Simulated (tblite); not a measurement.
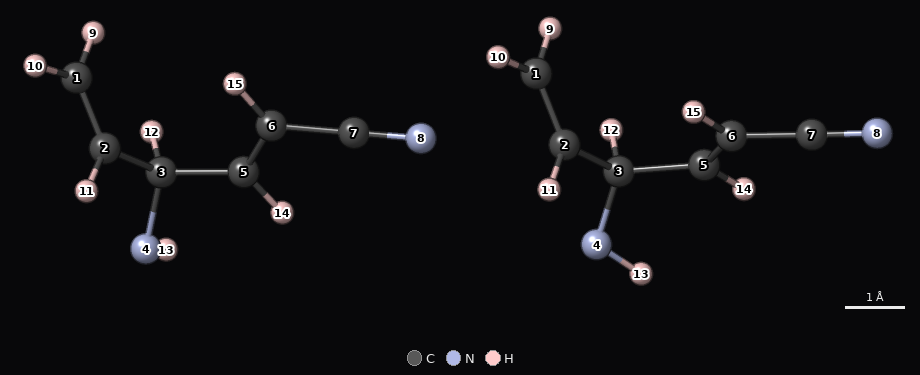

Two geometries of C6H7N2 (multiplicity 2), drawn at one scale. One is the start of a relaxation, the other its converged end. Style: ball-and-stick. Shown from a free direction.

All numbers below come from GFN2-xTB geometry optimisation, gas phase in tblite 0.8.0. 

### Which of the two is the end point?

The right one is the relaxed one. The atom that moves furthest after the best rigid fit is H13 (0.71 Å). By element the largest moves are H 0.71 Å, C 0.21 Å, N 0.18 Å. Among the contacts that change: C3–N4 1.448 → 1.397 Å, C6–C7 1.456 → 1.407 Å, C2–C3 1.473 → 1.509 Å, C7–N8 1.181 → 1.147 Å. Bond angles that change, for instance: N4–C3–C5 107.0° → 114.5°, C5–C3–H12 111.8° → 104.3°, H9–C1–H10 121.3° → 116.1°. Groups turn about C3–N4 by about 55°, C3–C5 by about 20°. The energy falls by 45.5 kJ/mol in 100 geometry steps. The run took 1.2 s on 1 thread of Intel(R) Xeon(R) Processor @ 2.50GHz, with other jobs on the host.
